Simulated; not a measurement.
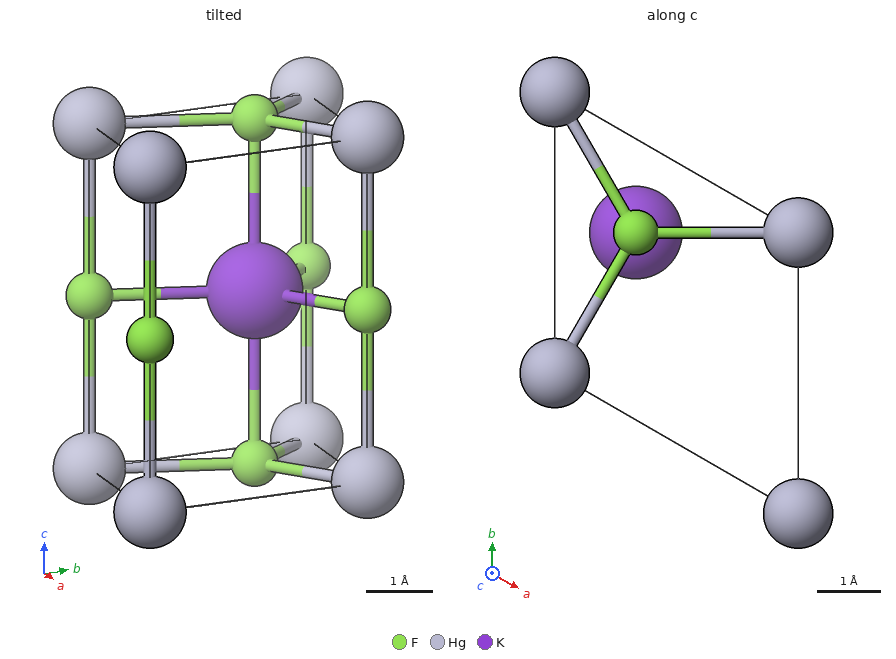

This ball-and-stick model is shown slightly off an axis and along the c axis. The outline marks the unit cell. Cell: a = 4.47 Å, b = 4.47 Å, c = 5.34 Å, α = 90.00°, β = 90.00°, γ = 120.00°.

The model was built from a structure type filled with these elements by a generator (whether the compound takes this form wasn't checked). Earlier steps of the study, as a rule a relaxation of our own, may have changed the cell and positions, so they can lie some per cent off the listed ones. It was run through an electronic-structure code as a DFT input.

> Describe the arrangement of the atoms.

Chemical formula KHgF$_{2}$. Within 0.01 Å the space group is P-6m2 (No. 187), primitive hexagonal. Counting shared atoms by their share gives 1 K, 1 Hg, 2 F, or 4 atoms. Hg bonds to five F in a trigonal bipyramidal arrangement at about 2.6 to 2.7 Å. The neighbours of K are five F in a trigonal bipyramidal arrangement at about 2.6 to 2.7 Å. The bonds build a three-dimensional framework.

Run with DFT PBE, scalar-relativistic, plane waves, PAW and these settings: E_cut = 420 eV, 12×12×10 k-mesh, Gaussian smearing of 0.1 eV, no spin polarisation.

> What is the electronic character?

A metal: bands cross the Fermi level.

> How are the electrons shared out in a Bader analysis?

K +0.86 e; Hg +0.62 e; F -0.77 to -0.72 e.

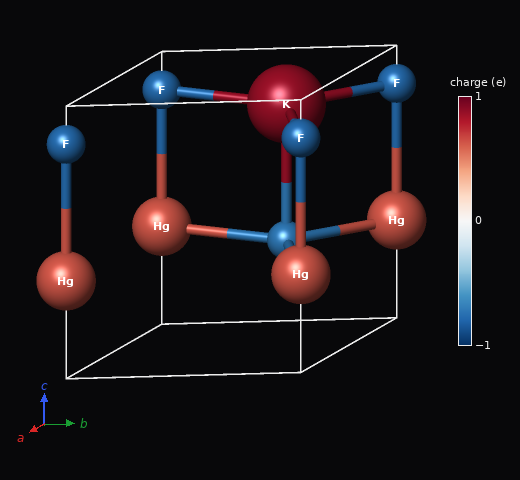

The atoms coloured by those charges. The run's cell of 4 atoms is drawn, so axes and origin can differ from the first picture.

> Does the calculation find this structure at rest?

Yes. All forces vanish to within 0.01 eV/Å. The pressure is 0.0 GPa, close to zero.

The PBE single point behind this (4 atoms in its input) needed 4.3 min on one thread of Arm Neoverse N1, with a peak memory of 0.76 GiB. Command: `dft run input.yaml --threads 1 --pin off --max-ram 2560MiB --backend cpu --events-out ev --progress --plain --runs-dir out`. The host was shared with other jobs. The program was a development build.
